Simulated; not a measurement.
# The stack of stanene under honeycomb InSb, upper layer turned by 180° between two gates, part 4 of 4

How does the stack of stanene under honeycomb InSb, upper layer turned by 180° take up charge from its gate?

Plane-wave DFT, PBE-D3(BJ), built-in PAW.

So far. Step 10 (Gated layer, added electrons 6×10¹³ per cm²): Against the uncharged case this takes +1.98 V.

### Step 15. A changed input

Another changed input: it repeats the earlier run at -1 × 10¹³ added electrons per cm² with scf.algorithm to density_mixing, scf.mixing.algorithm to broyden, scf.mixing.beta to 0.7 and scf.mixing.ndim to 8.

input.yaml

```yaml
crystal:
  lattice:
    - [4.7198663252, 0.0, 0.0]
    - [-2.3599331626, 4.0875241401, 0.0]
    - [0.0, 0.0, 38.897897272]
  atoms:
    - { symbol: Sn, position: [0.6666666667, 0.3333333333, 0.4447541182] }
    - { symbol: Sn, position: [0.3333333333, 0.6666666667, 0.4721718023] }
    - { symbol: Sb, position: [0.6666666667, 0.3333333333, 0.5297387108] }
    - { symbol: In, position: [0.0, 0.0, 0.5552458818] }
  periodic: [true, true, false]
  symmetry: { detect: true }
total_charge: 0.019292
kpoints:
  mp_grid: { grid: [60, 60, 1] }
  band_path:
    path: [[0, 0, 0], [0.5, 0, 0], [0.33333333, 0.33333333, 0], [0, 0, 0]]
    npoints: 16
hamiltonian:
  xc: pbe
  dispersion: d3bj
scf:
  occupations: { method: fermi_dirac, width: 0.02585 }
  convergence: { dr2_threshold: 1.0e-10 }
  algorithm: density_mixing
  mixing: { algorithm: broyden, beta: 0.7, ndim: 8 }
output:
  forces: true
  eigenvalues: true
  write_potential: true
  write_density: true
  volumetric_format: npy
external_charges:
  - { charge: 0, barrier: 10, axis: 3, height: 25.098, sigma: 0.25 }
  - { charge: -0.009646, axis: 3, height: 26.598, sigma: 0.5 }
  - { charge: 0, barrier: 10, axis: 3, height: 13.8, sigma: 0.25 }
  - { charge: -0.009646, axis: 3, height: 12.3, sigma: 0.5 }
```

The run is started by

```
> dft run input.yaml --threads 4 --pin off --max-ram 12288MiB --backend cpu --events-out ev --progress --plain --runs-dir out
```

Numbers of over 12 decimals in the logs are rounded to 6 here.

The log of the run:

```text
[...]
Crystal: 4 atoms, lattice volume = 750.440 Å³
Basis set: ecut = 420 eV, 14655 PW (Γ), exchange–correlation on 64×64×540 points (8 copies of the dense FFT grid, shifted against one another)
Bands: 34, of which v1, the nominal top of the filled ones, is band 28 counted from 1 (27 counted from 0)
Symmetry: 6 space group operations
[...]
k-points: 331 of 3600 (time reversal used)
[...]
SCF iter  12: F=-24130.414129 eV  HF=-24130.414129 eV  |F-HF|=8.08e-10  |Δ(HF+E_count)|=   1.76e-9  Δρ=3.54e-8  dr2=7.66e-12  ethr=1.00e-12  ⟨swp⟩=23.9  Hψ=94610  notcnv=0
SCF 1 converged in 12 iterations: F = -24130.414129 eV  dr2 = 7.66e-12
[...]
SCF converged after 12 iterations
Stability not checked: this state was not tested for a lower state beside it, because the mixer in use, unlike msr1, does not test its closes by its own steps (another_mixer; see scf.mixing.algorithm and scf.lower_state_search)
Free energy (F): -24130.414129 eV
[...]
Internal energy: -24130.412480 eV  (E = F + TS)
E sigma→0 (E₀):  -24130.413304 eV
Entropy (-TS):   -0.001649 eV (-0.412 meV/atom)
Fermi energy:    -4.026385 eV
[...]
--- Forces (eV/Å), atoms and charges each counted from 1 ---
  atom   1  Sn     0.00000000    -0.00000000    -0.00948307
  atom   2  Sn     0.00000000     0.00000000     0.01660391
  atom   3  Sb    -0.00000000     0.00000000     0.01616649
  atom   4  In     0.00000000    -0.00000000    -0.02623143
  external charge   1     0.00000000     0.00000000     0.02280647
  external charge   2     0.00000000     0.00000000    -0.00043702
  external charge   3     0.00000000     0.00000000    -0.01986223
  external charge   4     0.00000000     0.00000000     0.00043689
  max |Σ_I F_I| component, the external charges' with the atoms': 1.68e-8 eV/Å
--- Band table (eV; the first three rows and the last of 331) ---
  k-point 0: bands = [... 24 lower, -5.2485, -5.2485, -4.2841, -4.1564, -4.1564, -3.4960, -1.8040, -1.6296, ... 2 higher]
  k-point 1: bands = [... 24 lower, -5.2543, -5.2437, -4.4196, -4.1584, -4.0250, -3.4829, -1.8316, -1.6232, ... 2 higher]
  k-point 2: bands = [... 24 lower, -5.2713, -5.2317, -4.6012, -4.1646, -3.8565, -3.4421, -1.9015, -1.6088, ... 2 higher]
  k-point 330: bands = [... 24 lower, -7.1701, -6.8753, -6.1077, -4.0427, -3.7997, -2.9433, -0.4065, -0.3977, ... 2 higher]
```

The job ended after 6.4 min (4 threads of Arm Neoverse V1, shared host; peak memory 5.3 GiB; 25 min of CPU time).

Numbers from this step:

* energy at zero smearing: -24130.4133 eV
* potential beyond the upper barrier and gate, less the barrier, from the Fermi level: 3.964 eV

Electronic bands along the path, in eV, zero at the Fermi level:

```
point  band 25  band 26  band 27  band 28  band 29  band 30  band 31  band 32
    Γ    -1.22    -1.22    -0.26    -0.13    -0.13     0.53     2.22     2.40
    M    -2.44    -2.38    -1.43    -0.99     0.10     0.95     1.79     2.41
    K    -3.14    -2.85    -2.08    -0.02     0.23     1.08     3.62     3.63
    Γ    -1.22    -1.22    -0.26    -0.13    -0.13     0.53     2.22     2.40
```

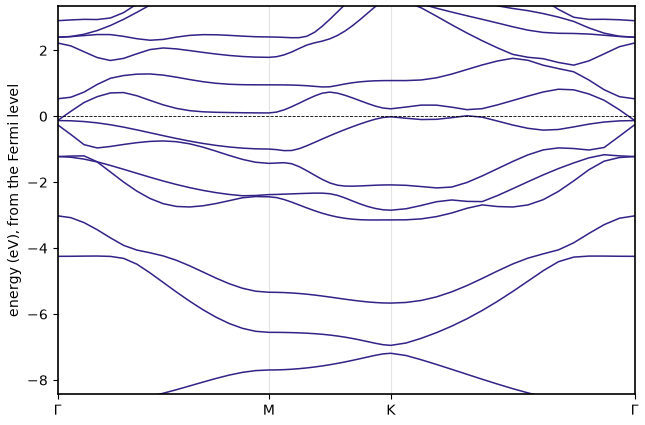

Electronic bands along the path.

```csv
quantity,this run,earlier run,difference
"potential beyond the upper barrier and gate, less the barrier, from the Fermi level (eV)",3.964,3.964,0
```

Nothing in the table moves by 0.01 in its unit.

### Step 16. Varying the input

Another changed input: it repeats the earlier run at -1 × 10¹³ added electrons per cm² with basis.ecutwfc to 300 eV.

Edit input.yaml of step 15 so:

```diff
@@ -24,4 +24,2 @@
   convergence: { dr2_threshold: 1.0e-10 }
-  algorithm: density_mixing
-  mixing: { algorithm: broyden, beta: 0.7, ndim: 8 }
 output:
@@ -37 +35,3 @@
   - { charge: -0.009646, axis: 3, height: 12.3, sigma: 0.5 }
+basis:
+  ecutwfc: "300 eV"
```

The log of the run:

```text
Warning: basis.ecutwfc = 300 eV is below the records' recommended 420 eV, and the density's cutoff is lower with it unless basis.ecutrho_ratio is high enough to keep the records' density cutoff: compare with a run at a higher cutoff
[...]
Crystal: 4 atoms, lattice volume = 750.440 Å³
Basis set: ecut = 300 eV, 8905 PW (Γ), exchange–correlation on 54×54×450 points (8 copies of the dense FFT grid, shifted against one another)
Bands: 34, of which v1, the nominal top of the filled ones, is band 28 counted from 1 (27 counted from 0)
Symmetry: 6 space group operations
[...]
k-points: 331 of 3600 (time reversal used)
[...]
SCF iter  12: F=-24130.178928 eV  HF=-24130.178928 eV  |F-HF|=3.57e-10  |Δ(HF+E_count)|=   3.55e-9  Δρ=3.60e-8  dr2=2.30e-11  ethr=1.00e-12  ⟨swp⟩=25.6  Hψ=102918  notcnv=0
SCF 1 converged in 12 iterations: F = -24130.178928 eV  dr2 = 2.30e-11
[...]
SCF converged after 12 iterations
Free energy (F): -24130.178928 eV
[...]
Internal energy: -24130.177271 eV  (E = F + TS)
E sigma→0 (E₀):  -24130.178099 eV
Entropy (-TS):   -0.001657 eV (-0.414 meV/atom)
Fermi energy:    -4.026075 eV
[...]
--- Forces (eV/Å), atoms and charges each counted from 1 ---
  atom   1  Sn     0.00000000    -0.00000000    -0.02460383
  atom   2  Sn     0.00000000     0.00000000     0.02112711
  atom   3  Sb    -0.00000000     0.00000000     0.01300387
  atom   4  In    -0.00000000    -0.00000000    -0.01251472
  external charge   1     0.00000000     0.00000000     0.02293295
  external charge   2     0.00000000     0.00000000    -0.00044080
  external charge   3     0.00000000     0.00000000    -0.01994571
  external charge   4     0.00000000     0.00000000     0.00044030
  max |Σ_I F_I| component, the external charges' with the atoms': 8.23e-7 eV/Å
--- Band table (eV; the first three rows and the last of 331) ---
  k-point 0: bands = [... 24 lower, -5.2493, -5.2493, -4.2864, -4.1560, -4.1560, -3.4962, -1.8030, -1.6298, ... 2 higher]
  k-point 1: bands = [... 24 lower, -5.2552, -5.2447, -4.4212, -4.1581, -4.0254, -3.4832, -1.8308, -1.6234, ... 2 higher]
  k-point 2: bands = [... 24 lower, -5.2722, -5.2327, -4.6027, -4.1643, -3.8568, -3.4426, -1.9010, -1.6085, ... 2 higher]
  k-point 330: bands = [... 24 lower, -7.1706, -6.8772, -6.1073, -4.0421, -3.7992, -2.9424, -0.4065, -0.3972, ... 2 higher]
```

The job ended after 3.8 min (4 threads; peak memory 3.4 GiB).

| quantity | this run | earlier run | difference |
| --- | --- | --- | --- |
| potential beyond the upper barrier and gate, less the barrier, from the Fermi level (eV) | 3.963 | 3.964 | -0.0015 |

Nothing in the table moves by 0.01 in its unit.

The change did no harm here.

### Step 17. What came out

```json
{
 "gap with uncharged gates": "none",
 "gate voltage at 11×10¹³ holes per cm²": "-3.74 V",
 "gate voltage at 6×10¹³ electrons per cm²": "+1.98 V",
 "total capacitance near 9×10¹³ holes per cm²": "4.70 µF/cm²"
}
```

What this shows: Putting 11×10¹³ holes per cm² on the layer takes -3.74 V on the gates; how far the Fermi level moves against the bands is taken for single layers without spin and with an even electron count alone. Plates 5 Å apart on both sides would give 3.54 µF/cm² in vacuum; the computed total runs from 4.5 to 4.98 µF/cm². A value over that of the plates means that the screening charge has its centre outside the outer atoms; a low density of states works the other way. Few carriers sample few k-points, so the slopes at the lowest densities depend on the mesh and on the temperature. The gates are charged sheets behind model barriers, not atoms. Spin-orbit coupling is left out, which matters for the bands of elements this heavy. After relaxation neighbouring layers come as close as 2.2 Å along the normal, so they are bonded in part and no longer a van der Waals stack.

[Logs are printed without paths, hosts, clocks, repeated set-up lines and the standing remarks that a program may print on its own settings, such as how far it seeks lower states.]

[Hosts, paths, dates, database ids (printed as entryN), source tags and the programs' standing remarks are cut or masked in the printed files.]

[Maps of the electrostatic potential energy from the program leave out the sawtooth potential of an applied field or a dipole correction, so their vacuum need not be flat; planar profiles and work functions include it.]
